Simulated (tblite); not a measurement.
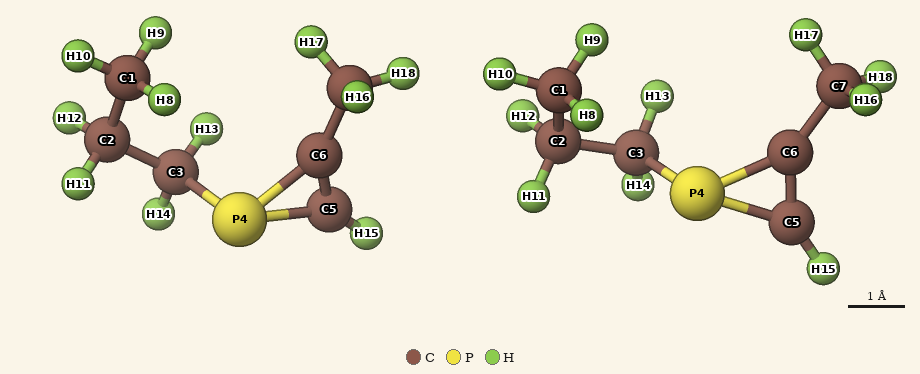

Two geometries of C6H11P, drawn at one scale. One is the start of a relaxation, the other its converged end. A ball-and-stick model, seen at a tilt.

Method: GFN2-xTB geometry optimisation, gas phase (tblite). 

> Which of the two is the end point?

The left one is the relaxed one. Over 177 geometry steps the energy falls by 56.3 kJ/mol. H15 moves most after the best rigid fit: 0.98 Å. Largest moves by element: H 0.98 Å, C 0.61 Å, P 0.48 Å. Some distances before and after: C1–H10 1.139 → 1.088 Å, C6–C7 1.514 → 1.468 Å, C3–P4 1.849 → 1.889 Å, C5–H15 1.095 → 1.067 Å. Bond angles that change, for instance: C3–P4–C5 118.1° → 100.8°, C3–P4–C6 111.6° → 101.2°, C6–C7–H16 103.5° → 109.8°. Groups turn about C6–C7 by about 40°, C3–P4 by about 35°.
